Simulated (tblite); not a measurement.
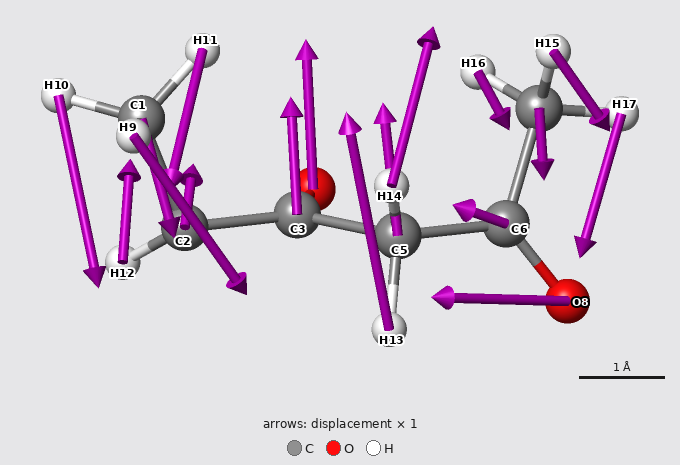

A relaxation of C$_{6}$H$_{9}$O$_{2}$ (multiplicity 2). The starting structure is drawn; purple arrows show the displacements, at their true length. The two geometries are superimposed by the best rigid fit.

Style: ball-and-stick. Shown at a tilt.

Theory: GFN2-xTB geometry optimisation, gas phase (tblite). 

**Describe the change and its energy.**

The atom that moves furthest after the best rigid fit is an H atom (2.76 Å). Largest moves by element: H 2.76 Å, O 1.98 Å, C 1.60 Å. Some distances before and after: C–C 1.480 → 1.417 Å, C–C 1.523 → 1.468 Å, C–H 1.141 → 1.089 Å, C–H 1.117 → 1.081 Å. Among the angles between lasting bonds that change: C–C–C 113.1° → 125.0°, C–C–H 102.4° → 110.9°, C–C–H 111.3° → 119.3°. Groups turn about C–C by about 100°, C–C by about 25°. Over 214 geometry steps the energy falls by 29.6 kcal/mol.

Cost: the GFN2-xTB geometry optimisation behind this (17 atoms in its input) took 1.4 s on one thread of Arm Neoverse V1, with a peak memory of 0.18 GiB. The host was shared, so the time is rough.
